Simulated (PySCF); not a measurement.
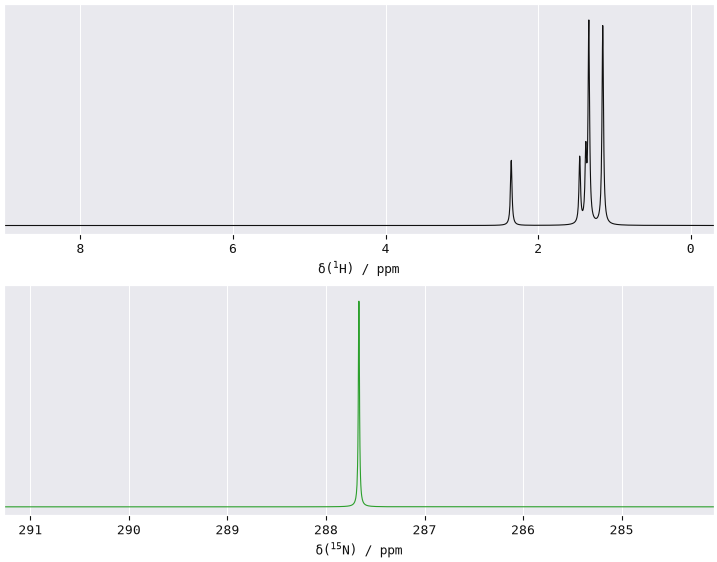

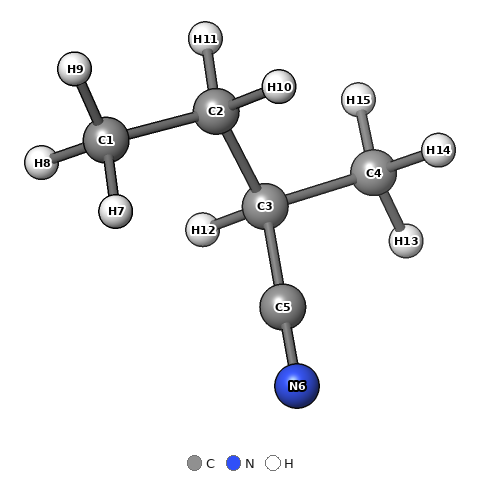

Spectrum and numbered structure of C₅H₉N (2-methylbutanenitrile), SMILES CC[C@@H](C)C#N. GIAO shifts, PBE0/pcSseg-1 (IEF-PCM tetrahydrofuran) in PySCF 2.14.0, at a PBE0-D3(BJ)/def2-SVP geometry (no frequency check), against TMS for ¹H and NH₃ for ¹⁵N computed at the same level (¹⁵N: a single molecule, while the usual scales start at liquid NH₃ or nitromethane; multiply bonded nitrogen can come out tens of ppm too deshielded). fully decoupled, line heights follow the number of nuclei, widths are arbitrary (no quadrupolar broadening); values of one conformer, averaged over methyl-type rotors and exact or near symmetry; other conformers aren't averaged in.

> Which ¹H nuclei are the least shielded, and which the most?

Least shielded: H12 at 2.35 ppm. Most shielded: H7, H8 and H9 at 1.15 ppm.

> Where does the ¹⁵N line lie?

At 287.7 ppm (N6).

The PBE0/pcSseg-1 NMR shielding run behind this (15 atoms in its input) took 23 s of wall time on one thread of Intel Xeon Platinum 8259CL, with a peak memory of 0.84 GiB. The host was shared with other jobs, which can slow a run.
